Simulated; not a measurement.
# TaAgB in the AlB2 type: lattice stability ahead of a resistivity run

The plan: relax TaAgB in the AlB2 type, check its phonons, and, if the lattice is stable, compute its Eliashberg function and ρ(T).

Calculated with an electronic-structure code; DFT PBE, scalar-relativistic, plane waves, PAW; PAW set soft_1.

The structure was built from a prototype and need not be the compound's stable phase.

## 1. The structure

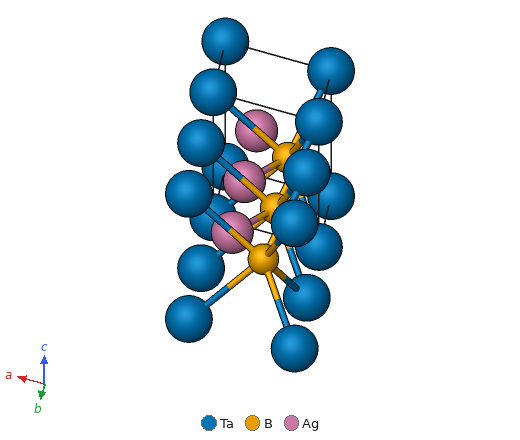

The cell as given, from a free direction (tantalum blue, boron orange, silver pink). 1×3×1 cells are drawn. Bonds to atoms that aren't drawn are left out. Some periodic images of atoms are drawn too.

## 2. Relaxing cell and atoms

Lattice constant and positions set the bands and the force constants, so the cell is relaxed first.

input.yaml reads:

```yaml
crystal:
  lattice:
    - [3.59465, 0.0, 0.0]
    - [-1.79733, 3.11306, 0.0]
    - [0.0, 0.0, 3.77439]
  atoms:
    - { symbol: Ta, position: [0.0, 0.0, 0.0] }
    - { symbol: B, position: [0.33333333, 0.66666667, 0.5] }
    - { symbol: Ag, position: [0.66666667, 0.33333333, 0.5] }
kpoints:
  mp_grid: { grid: [9, 9, 8] }
hamiltonian:
  xc: pbe
  pseudopotentials: { kind: paw, paw: { folder: soft_1 } }
scf:
  occupations: { method: gaussian, width: 0.1 }
output:
  forces: true
  stress: true
  eigenvalues: true
relax:
  adjacent_minimum: "off"
  f_tol: 0.005
  max_steps: 80
  cell: { stress_tol: 0.05 }
```

Started as:

```
> dft run input.yaml --threads 4 --pin off --max-ram 12288MiB --backend cpu --events-out ev --progress --plain --runs-dir out
```

Numbers of over 12 decimals in the logs are rounded to 6 here.

The program printed:

```text
Engine: dft, aarch64-unknown-linux-gnu
Pseudopotentials: kind: paw
Pseudopotential: Ta, paw, valence charge 13, recommended cutoff 420 eV (normal), soft_1/Ta.paw
Pseudopotential: B, paw, valence charge 3, recommended cutoff 420 eV (normal), soft_1/B.paw
Pseudopotential: Ag, paw, valence charge 19, recommended cutoff 420 eV (normal), soft_1/Ag.paw
Functional definition: PBE
  parameter kappa = 0.804
  parameter beta = 0.066725
  exchange = pbe_x(kappa = kappa, mu = beta*pi^2/3)
  correlation = pbe_c(beta = beta)
Crystal: 3 atoms, lattice volume = 42.237 Å³
Basis set: ecut = 420 eV, 805 PW (Γ), exchange–correlation on 50×50×54 points (8 copies of the dense FFT grid, shifted against one another)
Bands: 22, of which v1, the nominal top of the filled ones, is band 18 counted from 1 (17 counted from 0)
Symmetry: 12 space group operations
Space group: P-6m2 (ITA 187), of the structure as read, at distance tolerance 3.5e-5 Å
k-points: 60 of 648 (time reversal used)
Non-local potential: Ta, projectors of the file, l = 0: 3, l = 1: 2, l = 2: 2, l = 3: 1
Non-local potential: B, projectors of the file, l = 0: 2, l = 1: 2, l = 2: 1
Non-local potential: Ag, projectors of the file, l = 0: 3, l = 1: 2, l = 2: 2, l = 3: 1
PAW form: soft (Blöchl's): semilocal exchange-correlation on the pseudo side does not see the compensation charge
PAW one-centre angular grid: Ta, 590 points (default); XC on 64 Gauss nodes
PAW one-centre angular grid: B, 110 points (default); XC on 64 Gauss nodes
PAW one-centre angular grid: Ag, 590 points (default); XC on 64 Gauss nodes
Initial density: superposition of atomic densities (chi_scale 0.1, normalization cell, long waves kept (reshape's long-wave potential 0.00 eV rms))
Initial wavefunctions: pseudopotential atomic-orbital guess
Functional: x = pbe(κ = 0.804, μ = 0.219515), c = pbe(β = 0.066725)
SCF iter   1: F=—  HF=-17681.602013 eV  |F-HF|=—  |Δ(HF+E_count)|=         —  Δρ=2.01e-1  dr2=2.20e1  ethr=3.10e-3  ⟨swp⟩=4.0  Hψ=4807  notcnv=0
preconditioner: auto → Kerker (q_TF=auto, 2.644 Å⁻¹)  [metal: Δε(μ)=0.028 eV  Ē_g=6.736 eV  σ=0.100 eV  W_gap=0.16  n_scr=20 (ndim 8)  ℏωp=24.9 eV  f_vac=0.000  D(μ)=1.71/eV (n_scr^D=20)]
SCF iter   2: F=—  HF=-17678.513878 eV  |F-HF|=—  |Δ(HF+E_count)|=    3.09e0  Δρ=8.05e-2  dr2=4.15e0  ethr=3.10e-3  ⟨swp⟩=2.0  Hψ=3111  notcnv=0  defer=9
SCF iter   3: F=—  HF=-17677.687839 eV  |F-HF|=—  |Δ(HF+E_count)|=   8.26e-1  Δρ=2.15e-2  dr2=3.70e-1  ethr=3.10e-3  ⟨swp⟩=2.0  Hψ=2403  notcnv=0  defer=12
SCF iter   4: F=—  HF=-17677.597965 eV  |F-HF|=—  |Δ(HF+E_count)|=   8.99e-2  Δρ=4.23e-3  dr2=1.11e-2  ethr=1.06e-3  ⟨swp⟩=2.0  Hψ=2066  notcnv=0  defer=12
SCF iter   5: F=—  HF=-17677.595061 eV  |F-HF|=—  |Δ(HF+E_count)|=   2.90e-3  Δρ=6.12e-4  dr2=1.87e-4  ethr=3.17e-5  ⟨swp⟩=1.7  Hψ=1837  notcnv=0  defer=12
SCF iter   6: F=—  HF=-17677.595031 eV  |F-HF|=—  |Δ(HF+E_count)|=   2.98e-5  Δρ=1.83e-4  dr2=1.66e-5  ethr=5.33e-7  ⟨swp⟩=2.2  Hψ=1968  notcnv=0  defer=12
SCF iter   7: F=—  HF=-17677.595027 eV  |F-HF|=—  |Δ(HF+E_count)|=   4.01e-6  Δρ=3.41e-5  dr2=4.91e-7  ethr=4.74e-8  ⟨swp⟩=2.1  Hψ=1724  notcnv=0  defer=12
SCF iter   8: F=-17677.595027 eV  HF=-17677.595027 eV  |F-HF|=1.76e-8  |Δ(HF+E_count)|=   1.29e-8  Δρ=7.75e-6  dr2=3.34e-8  ethr=2.86e-10  ⟨swp⟩=6.1  Hψ=5628  notcnv=0
SCF 1 converged in 8 iterations: F = -17677.595027 eV  dr2 = 3.34e-8
  greatest PAW one-centre occupation: 1.002 electrons in one spin orbital (limit 2), on the Ag atom at site 2 (counted from 0), in its partial waves of l = 0
relax step   1: F+E_penalty+E_count = -17677.59502716 eV  Δ(F+E_penalty+E_count) = +0.000e0 eV  max|allowed force component| = 9.252e-17 eV/Å  Δτ_max = 0.0000 Å  P = +2.887 GPa  Ω = 42.237 Å³  (8 SCF iters, dr2 threshold 1.00e-7 eV, accepted)
Crystal: 3 atoms, lattice volume = 41.735 Å³
Basis set: ecut = 420 eV, 817 PW (Γ), exchange–correlation on 50×50×54 points (8 copies of the dense FFT grid, shifted against one another)
Initial density: handed on by an earlier stage of this run
Initial wavefunctions: those handed on with the density
iter 1 solved again at ethr=2.39e-5 eV; its pass at ethr=3.10e-3 eV (dr2=8.36e-3 eV) is discarded
SCF iter   1: F=—  HF=-17677.785851 eV  |F-HF|=—  |Δ(HF+E_count)|=         —  Δρ=4.86e-3  dr2=8.50e-3  ethr=2.39e-5  ⟨swp⟩=1.9  Hψ=7051  notcnv=0
preconditioner: auto → Kerker (q_TF=auto, 2.649 Å⁻¹)  [metal: Δε(μ)=0.037 eV  Ē_g=7.857 eV  σ=0.100 eV  W_gap=0.20  n_scr=20 (ndim 8)  ℏωp=25.1 eV  f_vac=0.000  D(μ)=1.39/eV (n_scr^D=8)]
SCF iter   2: F=—  HF=-17677.784390 eV  |F-HF|=—  |Δ(HF+E_count)|=   1.46e-3  Δρ=2.82e-3  dr2=3.02e-3  ethr=2.39e-5  ⟨swp⟩=1.0  Hψ=1321  notcnv=0
SCF iter   3: F=—  HF=-17677.783625 eV  |F-HF|=—  |Δ(HF+E_count)|=   7.65e-4  Δρ=4.68e-4  dr2=1.22e-4  ethr=8.64e-6  ⟨swp⟩=2.6  Hψ=2077  notcnv=0
SCF iter   4: F=—  HF=-17677.783616 eV  |F-HF|=—  |Δ(HF+E_count)|=   9.25e-6  Δρ=1.60e-4  dr2=1.26e-5  ethr=3.50e-7  ⟨swp⟩=2.0  Hψ=1852  notcnv=0
SCF iter   5: F=—  HF=-17677.783614 eV  |F-HF|=—  |Δ(HF+E_count)|=   2.03e-6  Δρ=9.66e-5  dr2=3.36e-6  ethr=3.60e-8  ⟨swp⟩=2.0  Hψ=2128  notcnv=0
SCF iter   6: F=-17677.783613 eV  HF=-17677.783613 eV  |F-HF|=4.84e-8  |Δ(HF+E_count)|=   7.69e-7  Δρ=1.98e-5  dr2=1.56e-7  ethr=8.57e-10  ⟨swp⟩=3.0  Hψ=5161  notcnv=0
SCF 2 converged in 6 iterations: F = -17677.783613 eV  dr2 = 1.56e-7
relax step   2: F+E_penalty+E_count = -17677.78361278 eV  Δ(F+E_penalty+E_count) = -1.886e-1 eV  max|allowed force component| = 1.172e-16 eV/Å  Δτ_max = 0.0000 Å  P = +3.364 GPa  Ω = 41.735 Å³  energy of the carried Pulay correction = +1.402e-4 eV  (6 SCF iters, dr2 threshold 3.00e-7 eV, accepted)
Crystal: 3 atoms, lattice volume = 42.204 Å³
Basis set: ecut = 420 eV, 827 PW (Γ), exchange–correlation on 50×50×54 points (8 copies of the dense FFT grid, shifted against one another)
iter 1 solved again at ethr=1.87e-4 eV; its pass at ethr=3.10e-3 eV (dr2=6.53e-2 eV) is discarded
SCF iter   1: F=—  HF=-17677.898333 eV  |F-HF|=—  |Δ(HF+E_count)|=         —  Δρ=1.07e-2  dr2=6.60e-2  ethr=1.87e-4  ⟨swp⟩=1.0  Hψ=6886  notcnv=0
preconditioner: auto → none  [metal: Δε(μ)=0.014 eV  Ē_g=7.742 eV  σ=0.100 eV  W_gap=0.08  n_scr=8 (ndim 8)  ℏωp=24.9 eV  f_vac=0.000  D(μ)=1.57/eV (n_scr^D=8)]
SCF iter   2: F=—  HF=-17677.881465 eV  |F-HF|=—  |Δ(HF+E_count)|=   1.69e-2  Δρ=3.02e-3  dr2=2.97e-3  ethr=1.87e-4  ⟨swp⟩=2.0  Hψ=1997  notcnv=0
SCF iter   3: F=—  HF=-17677.881134 eV  |F-HF|=—  |Δ(HF+E_count)|=   3.30e-4  Δρ=1.02e-3  dr2=2.19e-4  ethr=8.48e-6  ⟨swp⟩=2.2  Hψ=1793  notcnv=0
[...]
relax step   5: F+E_penalty+E_count = -17677.88910871 eV  Δ(F+E_penalty+E_count) = -2.943e-3 eV  max|allowed force component| = 2.467e-16 eV/Å  Δτ_max = 0.0000 Å  P = +0.665 GPa  Ω = 41.717 Å³  energy of the carried Pulay correction = -1.851e-4 eV  (6 SCF iters, dr2 threshold 3.00e-7 eV, accepted)
relax step   6: F+E_penalty+E_count = -17677.89743680 eV  Δ(F+E_penalty+E_count) = -8.328e-3 eV  max|allowed force component| = 1.633e-16 eV/Å  Δτ_max = 0.0000 Å  P = -0.036 GPa  Ω = 41.750 Å³  energy of the carried Pulay correction = -3.112e-4 eV  (6 SCF iters, dr2 threshold 3.00e-7 eV, accepted)
relax step   7: F+E_penalty+E_count = -17677.93458594 eV  Δ(F+E_penalty+E_count) = -3.715e-2 eV  max|allowed force component| = 1.419e-16 eV/Å  Δτ_max = 0.0000 Å  P = +0.465 GPa  Ω = 41.399 Å³  energy of the carried Pulay correction = -2.857e-4 eV  (6 SCF iters, dr2 threshold 3.00e-7 eV, accepted)
relax step   8: F+E_penalty+E_count = -17677.88907569 eV  Δ(F+E_penalty+E_count) = +4.551e-2 eV  max|allowed force component| = 1.357e-16 eV/Å  Δτ_max = 0.0000 Å  P = +1.468 GPa  Ω = 41.091 Å³  energy of the carried Pulay correction = -2.531e-4 eV  (6 SCF iters, dr2 threshold 3.00e-7 eV, rejected (line search))
relax step   9: F+E_penalty+E_count = -17677.93563793 eV  Δ(F+E_penalty+E_count) = -1.052e-3 eV  max|allowed force component| = 9.252e-17 eV/Å  Δτ_max = 0.0000 Å  P = -0.097 GPa  Ω = 41.491 Å³  energy of the carried Pulay correction = -3.811e-4 eV  (7 SCF iters, accepted)
relax step  10: F+E_penalty+E_count = -17677.93565684 eV  Δ(F+E_penalty+E_count) = -1.891e-5 eV  max|allowed force component| = 8.635e-17 eV/Å  Δτ_max = 0.0000 Å  P = -0.007 GPa  Ω = 41.473 Å³  energy of the carried Pulay correction = -3.681e-4 eV  (6 SCF iters, dr2 threshold 2.51e-8 eV, accepted)
relax step  11: F+E_penalty+E_count = -17677.94285289 eV  Δ(F+E_penalty+E_count) = -7.196e-3 eV  max|allowed force component| = 1.234e-16 eV/Å  Δτ_max = 0.0000 Å  P = +0.145 GPa  Ω = 41.473 Å³  stress off target by 2.61e-1 GPa  SCF on the basis re-selected at this cell (its energy is not comparable with the rows above)  (6 SCF iters)
relax step  12: F+E_penalty+E_count = -17677.94293361 eV  Δ(F+E_penalty+E_count) = -8.072e-5 eV  max|allowed force component| = 8.809e-17 eV/Å  Δτ_max = 0.0000 Å  P = +0.001 GPa  Ω = 41.497 Å³  energy of the carried Pulay correction = -3.108e-5 eV  (6 SCF iters, dr2 threshold 1.70e-7 eV, accepted)
iter 1 solved again at ethr=1.01e-8 eV; its pass at ethr=3.10e-3 eV (dr2=3.54e-6 eV) is discarded
SCF iter   1: F=—  HF=-17677.942995 eV  |F-HF|=—  |Δ(HF+E_count)|=         —  Δρ=1.77e-5  dr2=4.39e-9  ethr=1.01e-8  ⟨swp⟩=3.0  Hψ=8697  notcnv=0
preconditioner: auto → none  [insulator: Δε(μ)=0.131 eV  Ē_g=7.721 eV  σ=0.100 eV  W_gap=0.60  n_scr=8 (ndim 8)  ℏωp=25.1 eV  f_vac=0.000  D(μ)=0.84/eV (n_scr^D=6)  ε∞_Penn≈11.6]
SCF iter   2: F=—  HF=-17677.942964 eV  |F-HF|=—  |Δ(HF+E_count)|=   3.03e-5  Δρ=8.83e-6  dr2=1.08e-9  ethr=1.26e-11  ⟨swp⟩=2.4  Hψ=2405  notcnv=0
SCF iter   3: F=—  HF=-17677.942964 eV  |F-HF|=—  |Δ(HF+E_count)|=   6.73e-8  Δρ=9.49e-7  dr2=1.40e-10  ethr=3.09e-12  ⟨swp⟩=2.0  Hψ=1883  notcnv=0
iter 4 did not close the SCF: its close was put off for the readings that it lacked (scf_convergence_deferred on its scf_iter line)
SCF iter   4: F=-17677.942964 eV  HF=-17677.942964 eV  |F-HF|=1.09e-11  |Δ(HF+E_count)|=  5.71e-10  Δρ=1.88e-7  dr2=9.72e-12  ethr=1.00e-12  ⟨swp⟩=1.2  Hψ=1331  notcnv=0
iter 5 did not close the SCF: its close was put off for the readings that it lacked (scf_convergence_deferred on its scf_iter line)
SCF iter   5: F=-17677.942964 eV  HF=-17677.942964 eV  |F-HF|=1.09e-11  |Δ(HF+E_count)|=  2.18e-11  Δρ=1.89e-8  dr2=6.60e-14  ethr=1.00e-12  ⟨swp⟩=1.0  Hψ=1320  notcnv=0
iter 6 did not close the SCF: its close was put off for the readings that it lacked (scf_convergence_deferred on its scf_iter line)
SCF iter   6: F=-17677.942964 eV  HF=-17677.942964 eV  |F-HF|=3.64e-12  |Δ(HF+E_count)|=  3.64e-12  Δρ=4.67e-9  dr2=4.75e-15  ethr=1.00e-12  ⟨swp⟩=1.0  Hψ=1320  notcnv=0
iter 7 did not close the SCF: its close was put off for the readings that it lacked (scf_convergence_deferred on its scf_iter line)
SCF iter   7: F=-17677.942964 eV  HF=-17677.942964 eV  |F-HF|=3.64e-12  |Δ(HF+E_count)|=  3.64e-12  Δρ=1.18e-9  dr2=4.45e-16  ethr=1.00e-12  ⟨swp⟩=1.0  Hψ=1320  notcnv=0
SCF iter   8: F=-17677.942964 eV  HF=-17677.942964 eV  |F-HF|=3.64e-12  |Δ(HF+E_count)|=  3.64e-12  Δρ=2.53e-10  dr2=1.42e-17  ethr=1.00e-12  ⟨swp⟩=2.0  Hψ=3193  notcnv=0
SCF 13 converged in 8 iterations: F = -17677.942964 eV  dr2 = 1.42e-17
relax step  13: F+E_penalty+E_count = -17677.94296432 eV  Δ(F+E_penalty+E_count) = -3.071e-5 eV  max|allowed force component| = 8.809e-17 eV/Å  Δτ_max = 0.0000 Å  P = +0.001 GPa  Ω = 41.497 Å³  stress off target by 1.70e-2 GPa  SCF on the basis re-selected at this cell (its energy is not comparable with the rows above)  (8 SCF iters)
basis re-selected at this cell: Δ(F+E_penalty+E_count) = -3.071e-5 eV, ΔP = -0.000 GPa vs the last step (what re-selecting the basis moved, of the pressure what is left beyond the Pulay correction that the steps carried, after the strain that the cell walked since its last selection, with what the two solves' SCF thresholds leave and, on support functions, any second-order correction that the steps lacked; it is no m [...]
SCF converged after 8 iterations
Free energy (F): -17677.942964 eV
Harris-Foulkes:  -17677.942964 eV  (|F-HF|=3.64e-12)
Internal energy: -17677.938769 eV  (E = F + TS)
E sigma→0 (E₀):  -17677.940867 eV
Entropy (-TS):   -0.004196 eV (-1.399 meV/atom)
Fermi energy:    17.903404 eV
--- Per-component energies (eV) ---
  E_band       = -351.537741
  E_kinetic    = 901.477848
  E_local      = -3065.843272  (includes V_loc(G=0)·N_el)
  E_nonlocal   = 26.700481
  E_hartree    = 1429.238931
  E_xc         = -512.400641
  E_vxc        = -472.922355  (∫ρ·V_xc dr)
  E_paw        = -12334.235039  (= ΣΔE_a)
  E_vpaw       = -599.428746  (= ΣTr[D̂ρ^β])
  E_aug_tail   = 0.000441  (compensation charges beyond the density's cutoff)
  E_ewald      = -4122.877518
  E_smearing   = -0.004196  (= −TS)
  E_closure    = 0.000000  (closes the sum)
  Σ components = -17677.942964   (vs F -17677.942964, Δ=0.00e0)
--- Forces (eV/Å), atoms counted from 1 ---
  atom   1  Ta     0.00000000    -0.00000000     0.00000000
  atom   2  B     -0.00000000    -0.00000000     0.00000000
  atom   3  Ag     0.00000000     0.00000000    -0.00000000
  max |Σ_I F_I| component: 9.77e-17 eV/Å
--- Stress (GPa, compression-positive) ---
       -0.007677       0.000000      -0.000000
        0.000000      -0.007677       0.000000
       -0.000000       0.000000       0.017044
  P = ⅓ Tr σ = 0.0006 GPa (0.006 kbar)
--- Band table (eV; the first three rows and the last of 60) ---
  k-point 0: bands = [... 14 lower, 15.4938, 15.4938, 15.8899, 20.2066, 20.2066, 20.3104, 20.4913, 22.3793]
  k-point 1: bands = [... 14 lower, 15.8201, 15.8201, 16.2635, 19.2609, 19.5338, 19.5338, 20.7875, 22.8485]
  k-point 2: bands = [... 14 lower, 16.2631, 16.6673, 16.6673, 18.6614, 18.6614, 18.8469, 21.0035, 22.4264]
  k-point 59: bands = [... 14 lower, 14.4919, 15.0396, 15.8047, 16.3753, 20.2109, 20.9971, 21.5081, 21.6135]
--- Relaxed structure (11 steps of the walk, 10 accepted, 2 SCFs on fresh bases) ---
  F+E_penalty+E_count = -17677.94296432 eV   max|allowed force component| = 8.809e-17 eV/Å   (the final SCF, on the basis selected at the relaxed cell)
  cell:  # Å, volume = 41.4971 Å³
    - [3.981121, 3.1971130917268877e-6, 0]
    - [-1.990563, 3.447750, 0]
    - [0, 0, 3.023268]
  atoms:
    - { symbol: Ta, position: [0, 0, 0] }
    - { symbol: B, position: [0.333333, 0.666667, 0.5] }
    - { symbol: Ag, position: [0.666667, 0.333333, 0.5] }
```

Elapsed: 23 s, on 4 threads of Arm Neoverse V1, shared host; peak memory 0.42 GiB; 86 s of CPU time.

Relaxation path:

```tsv
step	energy less that of the first step (eV)	largest force component (eV/Å)	pressure (GPa)	volume (Å³)
1	0.0000	0.0000	2.89	42.24
2	-0.1886	0.0000	3.36	41.74
3	-0.2861	0.0000	-1.00	42.20
4	-0.2911	0.0000	1.56	41.58
5	-0.2941	0.0000	0.67	41.72
6	-0.3024	0.0000	-0.04	41.75
7	-0.3396	0.0000	0.46	41.40
8	-0.2940	0.0000	1.47	41.09
9	-0.3406	0.0000	-0.10	41.49
10	-0.3406	0.0000	-0.01	41.47
11*	-0.3478	0.0000	0.15	41.47
12	-0.3479	0.0000	0.00	41.50
13*	-0.3479	0.0000	0.00	41.50
```

Relaxation steps marked * repeat the geometry before them on a plane-wave basis chosen anew for their cell, so energy and pressure can jump there. Relaxation step 8 was tried and not accepted.

Forces are held to the 12 operations that the run works with; a distortion that breaks them can't arise in this run.

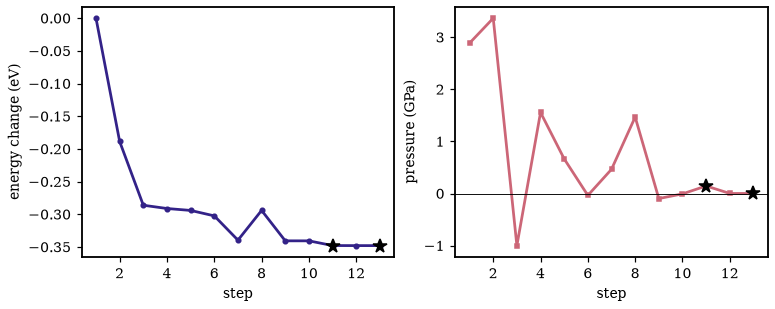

Energy and pressure along the relaxation. Stars mark steps on a basis chosen anew.

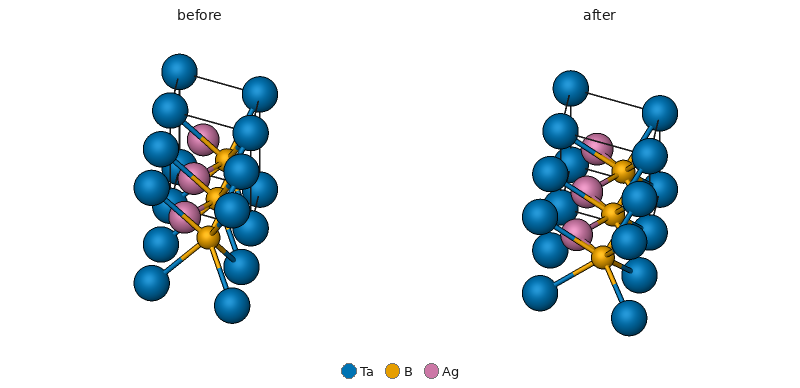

The structure before and after the relaxation, drawn at the same scale. Bonds to atoms that aren't drawn are left out.

```tsv
cell as run	before	after	change
a (Å)	3.595	3.981	+10.8 %
b (Å)	3.595	3.981	+10.8 %
c (Å)	3.774	3.023	-19.9 %
volume (Å³/atom)	14.08	13.83	-1.8 %
```

Final coordinates:

```
Ta B Ag
1.0
     3.98112    0.00000    0.00000
    -1.99056    3.44775    0.00000
     0.00000    0.00000    3.02327
Ta B Ag
1 1 1
Cartesian
  0.0000 0.0000 0.0000
  0.0000 2.2985 1.5116
  1.9906 1.1493 1.5116
```

Numbers from this step:

```yaml
pressure: 5.63e-4 GPa
volume_per_atom: 13.83 Å³/atom
metallic_on_mesh: yes
gap_on_the_k_mesh: 0 eV
```

The largest force is now zero by symmetry and the largest stress component 0.017 GPa.

## 3. Tight relaxation

No force is left; the cell is relaxed once more with another smearing and tight thresholds.

input.yaml, the sections that differ from step 2:

```yaml
crystal:
  lattice:
    - [3.9811208128, 3.1971e-06, 0.0]
    - [-1.9905631752, 3.4477501609, 0.0]
    - [0.0, 0.0, 3.0232678575]
  atoms:
    - { symbol: Ta, position: [0.0, 0.0, 0.0] }
    - { symbol: B, position: [0.3333333333, 0.6666666667, 0.5] }
    - { symbol: Ag, position: [0.6666666667, 0.3333333333, 0.5] }
kpoints:
  mp_grid: { grid: [9, 9, 10] }
scf:
  occupations: { method: methfessel_paxton, width: 0.2 }
relax:
  adjacent_minimum: "off"
  f_tol: 0.001
  max_steps: 60
  cell: { stress_tol: 0.01 }
# hamiltonian, output: as in step 2
```

The program printed:

```text
[the first part of the log is left out]
  E_vxc        = -472.944103  (∫ρ·V_xc dr)
  E_paw        = -12334.197192  (= ΣΔE_a)
  E_vpaw       = -599.371263  (= ΣTr[D̂ρ^β])
  E_aug_tail   = 0.000442  (compensation charges beyond the density's cutoff)
  E_ewald      = -4124.010054
  E_smearing   = 0.001217  (= −TS)
  E_closure    = 0.000000  (closes the sum)
  Σ components = -17677.943412   (vs F -17677.943412, Δ=0.00e0)
[...]
--- Stress (GPa, compression-positive) ---
        0.001054      -0.000000      -0.000000
       -0.000000       0.001054      -0.000000
       -0.000000      -0.000000       0.000980
  P = ⅓ Tr σ = 0.0010 GPa (0.010 kbar)
--- Band table (eV; the first three rows and the last of 72) ---
[...]
--- Relaxed structure (4 steps of the walk, 4 accepted, 1 SCFs on fresh bases) ---
[...]
cell:  # Å, volume = 41.4909 Å³
    - [3.969587, 3.1878546166176582e-6, 0]
    - [-1.984796, 3.437761, 1.7686934838689507e-19]
    - [0, 1.5509343514008622e-19, 3.040409]
  atoms:
    - { symbol: Ta, position: [0, 0, 0] }
    - { symbol: B, position: [0.333333, 0.666667, 0.500000] }
    - { symbol: Ag, position: [0.666667, 0.333333, 0.500000] }
```

Wall time 10 s (4 threads); peak memory 0.42 GiB; 36 s of CPU time.

The steps of the relaxation:

```tsv
step	energy less that of the first step (eV)	largest force component (eV/Å)	pressure (GPa)	volume (Å³)
1	0.0000	0.0000	-0.10	41.50
2	-0.0006	0.0000	-0.54	41.61
3	-0.0009	0.0000	0.14	41.46
4	-0.0009	0.0000	0.00	41.49
5	-0.0009	0.0000	0.00	41.49
```

The log counts 1 steps on a newly chosen plane-wave basis, not all of them marked here; energy and pressure can jump at such steps.

```tsv
conventional cell, symmetrised	before	after	change
a (Å)	3.981	3.970	-0.3 %
b (Å)	3.981	3.970	-0.3 %
c (Å)	3.023	3.040	+0.6 %
volume (Å³/atom)	13.83	13.83	-0.0 %
```

The relaxed structure:

```cif
data_structure
_symmetry_space_group_name_H-M 'P 1'
_symmetry_Int_Tables_number 1
_cell_length_a 3.9696
_cell_length_b 3.9696
_cell_length_c 3.0404
_cell_angle_alpha 90.000
_cell_angle_beta 90.000
_cell_angle_gamma 120.000
_cell_volume 41.49
loop_
_atom_site_label
_atom_site_type_symbol
_atom_site_fract_x
_atom_site_fract_y
_atom_site_fract_z
_atom_site_occupancy
Ta1 Ta 0.00000 0.00000 0.00000 1
B2 B 0.33333 0.66667 0.50000 1
Ag3 Ag 0.66667 0.33333 0.50000 1
```

Numbers from this step:

```yaml
pressure: 0.001029 GPa
```

The largest force is now zero by symmetry and the largest stress component 0.0011 GPa, small enough for phonons.

[end of part 1 of 2]

[Logs are printed without paths, hosts, clocks, repeated set-up lines and the standing remarks that a program may print on its own settings, such as how far it seeks lower states.]

[Hosts, paths, dates, database ids (printed as entryN), source tags and the programs' standing remarks are cut or masked in the printed files.]
